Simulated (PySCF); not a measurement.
# C$_{8}$H$_{11}$ (SMILES [CH2][C@]1(C=C)C=CCC1) (doublet): what the fields show

```xyz
19

C     0.8942   -1.3330   -0.4661
C     0.3268   -0.0584    0.0137
C     1.3387    1.0254    0.2562
C     2.5353    1.0856   -0.2968
C    -0.3817   -0.4681    1.2986
C    -1.6952   -0.5334    1.1433
C    -2.1243   -0.1458   -0.2388
C    -0.8497    0.4499   -0.8575
H     0.2813   -2.0107   -1.0284
H     1.8025   -1.7092   -0.0356
H     1.0039    1.8063    0.9277
H     2.8825    0.3266   -0.9776
H     3.2124    1.8989   -0.0968
H     0.1833   -0.7216    2.1780
H    -2.4063   -0.8423    1.8911
H    -2.9510    0.5664   -0.2291
H    -2.4617   -1.0318   -0.7845
H    -0.8852    1.5389   -0.8054
H    -0.7156    0.1656   -1.8993
```

Geometry: GFN2-xTB.

Method: UKS B3LYP, pcH-1 on C H, non-relativistic, mean-field spin-orbit, GIAO (PySCF 2.14.0, density-fitted response routines).

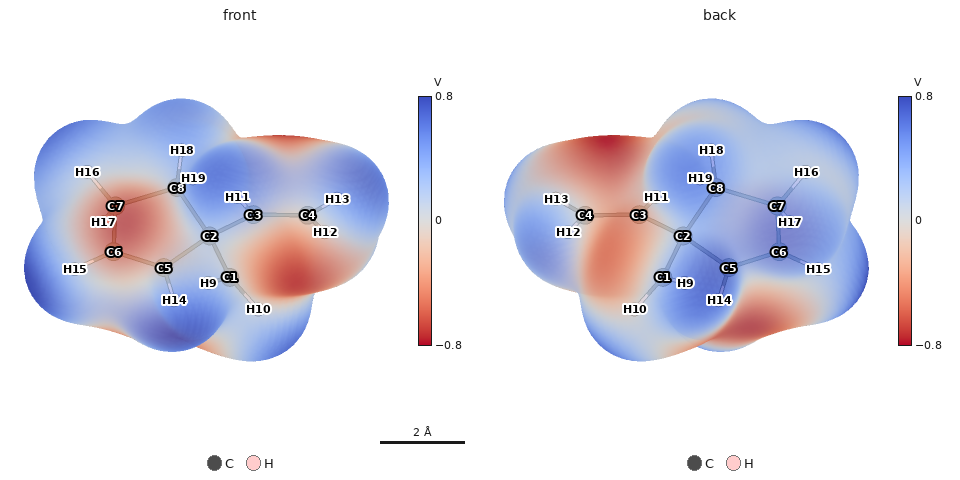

Figure 1. The electrostatic potential painted on the density surface at 0.002 e/bohr³, seen from the front and from behind; the colour scale runs from red (negative) to blue (positive).

Which sites attract a positive test charge, and which a negative one?

Answer. A positive charge is drawn to the negative regions and a negative charge to the positive ones. The most negative region (about −0.7 V) lies over the π face of C3 and C4, the most positive (about +0.8 V) over H14 and H15.

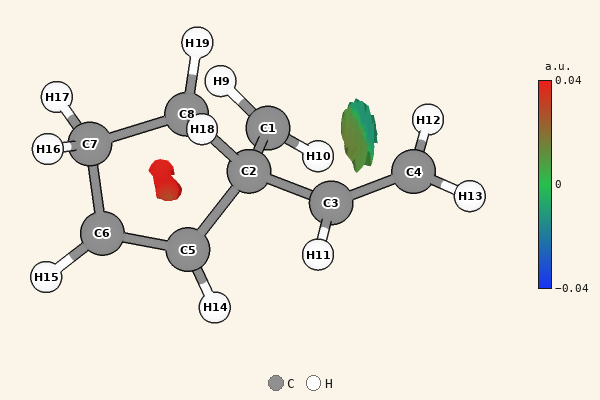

Figure 2. Non-covalent interaction (NCI) plot: the surface where the reduced density gradient is 0.5, for densities under 0.05 a.u., coloured by sign(λ₂)ρ; seen from one side.

Which non-covalent interactions does the plot reveal?

Answer.
- Near H12, H10 and C1: mostly steric crowding (olive to red)
- Inside the ring or cage of C2, C5, C6, C7 and C8: steric crowding (red)

Timing: the PySCF run behind this (19 atoms in its input) took 1.8 min on one thread of Arm Neoverse V1, with a peak memory of 0.96 GiB. The host was shared with other jobs, which can slow a run.
